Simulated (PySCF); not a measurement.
```xyz
19

Ti    0.2767    0.1529    0.1951
C     0.2766    0.6339    2.2089
H    -0.7089    0.4440    2.6662
H     0.5242    1.7026    2.3285
H     1.0344    0.0235    2.7290
C     2.1728    0.5996   -0.5075
H     2.2675    0.3621   -1.5804
H     2.9142    0.0070    0.0554
H     2.3781    1.6738   -0.3616
O    -0.8791    1.1985   -0.6188
C    -1.9274    1.7329   -1.3434
H    -1.8796    1.4209   -2.4018
H    -1.8967    2.8359   -1.3124
H    -2.9007    1.4080   -0.9348
O     0.0452   -1.5834    0.0562
C    -0.3562   -2.8771   -0.2166
H     0.4455   -3.4332   -0.7334
H    -1.2533   -2.8923   -0.8607
H    -0.5961   -3.4161    0.7167
```

Geometry: PBE0-D3(BJ)/def2-SVP.

Level of theory: PySCF 2.14.0, PBE0/def2-SVPD, SCF density, gas phase.

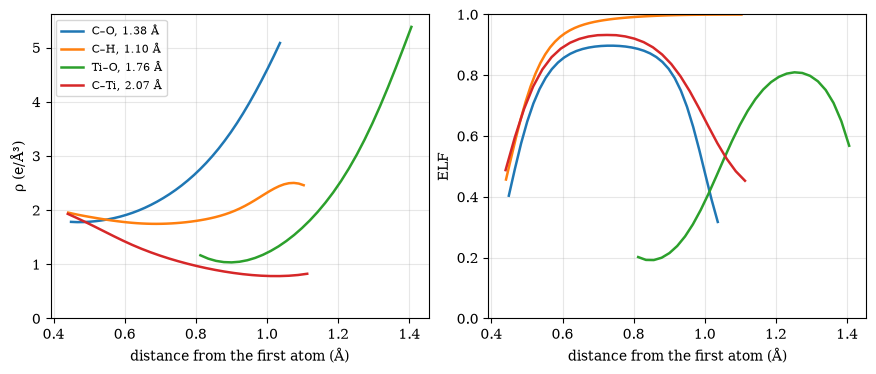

C4H12O2Ti (TiMe2(OMe)2). Electron density and electron localisation function along straight lines between neighbouring atoms. The curves leave out the atomic cores.

**Compare the contacts.**

C–O (1.38 Å): ρ at the midpoint is about 2.2 e/Å³, with its minimum of 1.8 e/Å³ about 0.5 Å from C; the ELF peaks at about 0.90 between the atoms; a shared but strongly polarised pair.
C–H (1.10 Å): the density is about 1.8 e/Å³ at the midpoint; the ELF climbs to about 1 towards the hydrogen, as it does in any bond to H (an ordinary covalent bond to hydrogen).
Ti–O (1.76 Å): ρ is about 1 e/Å³ halfway; the ELF peaks at about 0.80 in the valence shell of O, 0.5 Å from its nucleus, and drops to about 0.20 between the two atoms.
C–Ti (2.07 Å): the density is about 0.78 e/Å³ at the midpoint; the ELF peaks at about 0.95 in the valence shell of C, 0.7 Å from its nucleus, and is about 0.60 at the midpoint.

The TDDFT PBE0/def2-SVPD run behind this (19 atoms in its input) needed 3.5 min of wall time on one thread of Intel Xeon at 2.5 GHz, with a peak memory of 1.2 GiB. The host was shared, so the time is rough.
